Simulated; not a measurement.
AlClH5OP

The calculation's input:

```
crystal:
  periodic: [false, false, false]
  atoms:
    - { symbol: Al, position_ang: [0.060337, -0.376787, 0.048757] }
    - { symbol: Cl, position_ang: [-0.055165, -0.871486, 2.183692] }
    - { symbol: H, position_ang: [1.423944, 0.000687, -0.617909] }
    - { symbol: O, position_ang: [-1.340074, -0.485972, -0.901366] }
    - { symbol: H, position_ang: [-2.20471, -0.783928, -0.609494] }
    - { symbol: P, position_ang: [-0.258902, 2.953399, 1.005671] }
    - { symbol: H, position_ang: [-1.685696, 2.976499, 0.954709] }
    - { symbol: H, position_ang: [-0.219444, 3.376572, 2.369875] }
    - { symbol: H, position_ang: [-0.233689, 1.584016, 1.418466] }
basis:
  gaussian: { orbitals: def2-SVP }
hamiltonian:
  xc: pbe0
relax:
  f_tol: 0.03
  max_steps: 50
output:
  orbitals: {}
```

Command:

```sh
dft run input.yaml --threads 2 --pin off --max-ram 3072MiB --backend cpu --events-out ev --progress --plain --runs-dir out
```

The fields are those of the run's last geometry, not of the input's.

These are results of RKS PBE0/def2-SVP, not measurements.

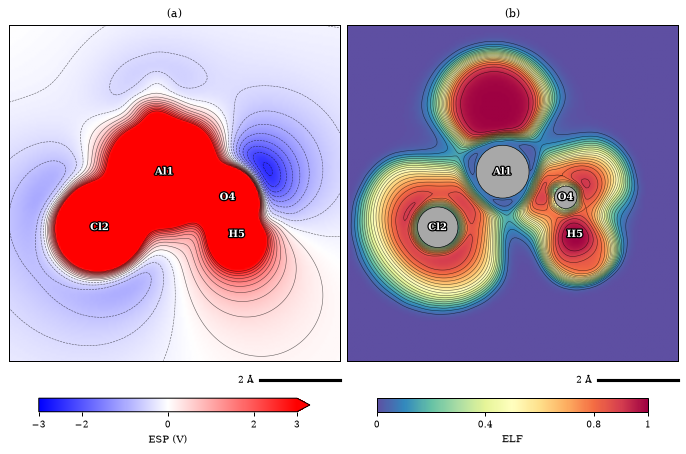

Figure 1. (a) molecular electrostatic potential; (b) ELF on the plane of atoms Cl2, Al1 and O4. Grey discs cover the atomic cores in the ELF map.

### What does the map show?

The section cuts through Al, Cl, O and H sites. Al–O (1.71 Å): the ELF peaks at about 0.85 in the valence shell of O, 0.6 Å from its nucleus, and is about 0.40 at the midpoint. Al–Cl (2.15 Å): the ELF peaks at about 0.90 in the valence shell of Cl, 0.9 Å from its nucleus, and is about 0.80 at the midpoint. O–H (0.96 Å): the ELF climbs to about 1 towards the hydrogen, as it does in any bond to H: a covalent bond by its length. The ELF also peaks beside Cl2 and O4, away from the bonds: lone-pair regions. In this plane, outside the dense part of the molecule, the potential is most negative (−2.5 V) near O4.

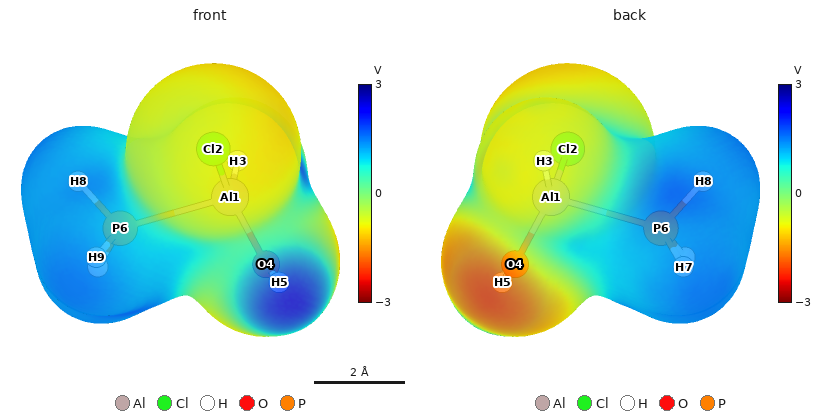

Figure 2. The molecular electrostatic potential painted on the density surface at 0.002 e/bohr³, seen from the front and from behind; the colour scale runs from red (negative) to blue (positive).

### Describe the electrostatic potential map.

The most negative region (about −1.8 V) lies over O4, the most positive (about +2.0 V) over H5. O4 is a likely acceptor of a hydrogen bond.

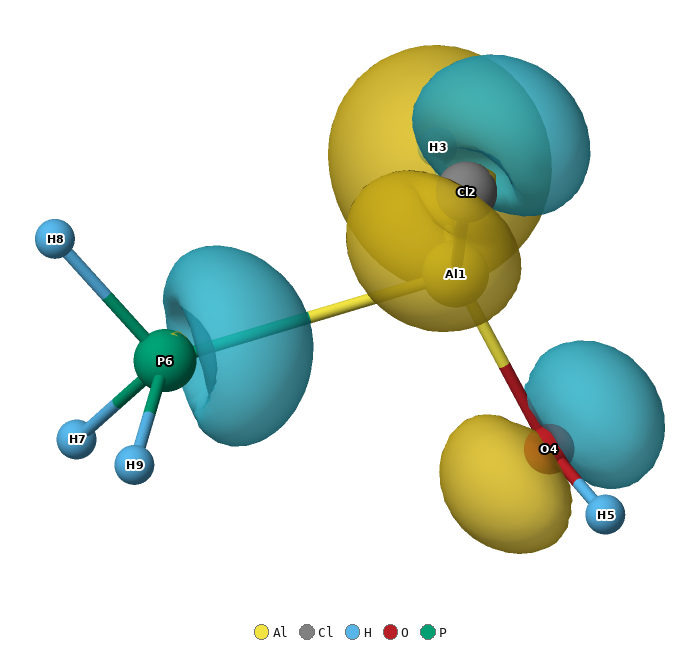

Figure 3. The HOMO at ±0.15 Å⁻³ᐟ² (yellow and cyan are the two phases), seen across its widest extent.

### Describe this orbital and give its energy.

It lies mainly on Cl2 (about 25 %), H3 (about 25 %), O4 (about 20 %), Al1 (about 15 %) and P6 (about 15 %). Its energy is −7.85 eV.

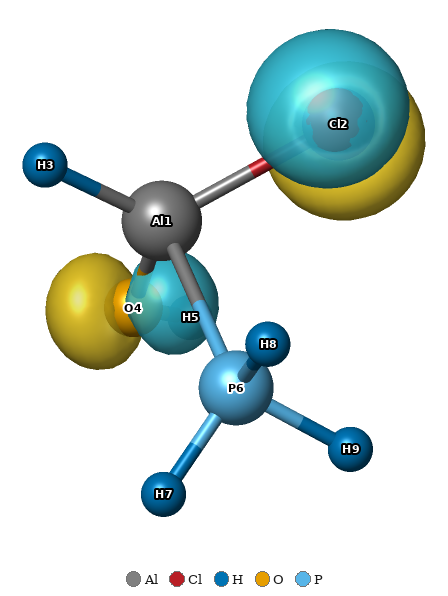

Figure 4. The HOMO−1 at ±0.2 Å⁻³ᐟ² (yellow and cyan are the two phases), seen at an oblique angle.

### What is the character of this orbital?

Its weight (Hirshfeld) is mainly on Cl2 (about 65 %) and O4 (about 25 %). Its energy is −8.23 eV.

The PBE0/def2-SVP relaxation behind this (9 atoms in its input) took 62 s of wall time on 2 threads of Arm Neoverse V1, with a peak memory of 0.19 GiB. The host was shared with other jobs. The program was a development build.
